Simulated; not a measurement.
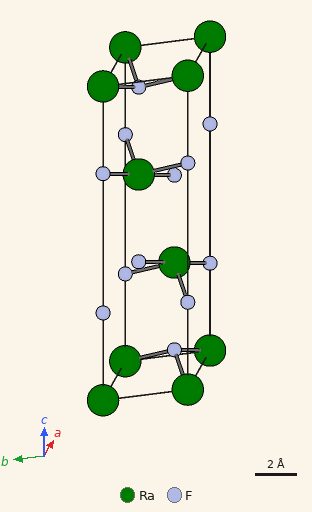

Crystalline RaF2 (built on the CdCl2 type) (coarse preliminary run), before the relaxation. Style: ball-and-stick. Shown: the conventional cell (3 times the calculation's cell), from a free direction. Lengths and directions refer to the drawn axes.

Case: volume 31.045 Å^3/atom.

These are results of an electronic-structure code, DFT PBE, scalar-relativistic, plane waves, PAW, not measurements.

The input:
```yaml
crystal:
  lattice:
    - [2.1564501067, 1.2450270496, 5.7814583726]
    - [-2.1564501067, 1.2450270496, 5.7814583726]
    - [0.0, -2.4900540992, 5.7814583726]
  atoms:
    - { symbol: Ra, position: [0.0, 0.0, 0.0] }
    - { symbol: F, position: [0.2781450488, 0.2781450488, 0.2781450488] }
    - { symbol: F, position: [0.7218549512, 0.7218549512, 0.7218549512] }
basis:
  ecutwfc: 600
  ecutrho_ratio: 5
kpoints:
  mp_grid: { grid: [6, 6, 6] }
hamiltonian:
  xc: pbe
scf:
  occupations: { method: gaussian, width: 0.05 }
output:
  forces: true
  stress: true
  eigenvalues: true
relax:
  f_tol: 0.04
  max_steps: 40
  cell: { stress_tol: 0.4, fix: [volume] }
```

**What does the optimiser find from here?**

The largest moves relative to the cell, 0.063 Å, are those of F2 and F3. F2 goes along −c. Ra stays in place. The drawn cell changes at constant volume: a = b 4.313 → 4.389 Å (+1.8 %), c 17.344 → 16.745 Å (−3.5 %). Among the contacts that change: Ra1–F2 2.668 → 2.720 Å. The space group stays R-3m (No. 166). Over 2 accepted moves (4 points after the start) the energy falls by 10.1 meV per atom. Largest force component: 0.19 eV/Å at the start, 0.024 eV/Å at the end. Pressure: 1.25 GPa at the start and −0.70 GPa at the end. The line search rejected the trial step at point 1 of the run, counted from 0. The SCF was repeated once at an unchanged geometry on a basis and grid sized afresh for the cell, which shifted the energy by less than 0.05 meV per atom at most.

The structure at the end:

```xyz
3
Lattice="2.1947 1.2671 5.5817 -2.1947 1.2671 5.5817 0.0000 -2.5342 5.5817" Properties=species:S:1:pos:R:3 pbc="T T T"
Ra    0.0000    0.0000    0.0000
F     0.0000    0.0000    4.5944
F     0.0000    0.0000   12.1507
```

The end point in the same view:

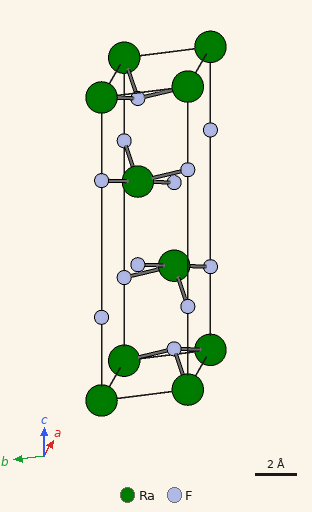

Cost: the PBE fixed-volume relaxation behind this (3 atoms in its input) needed 77 s of wall time on 2 threads (processor not recorded). The program was a development build.
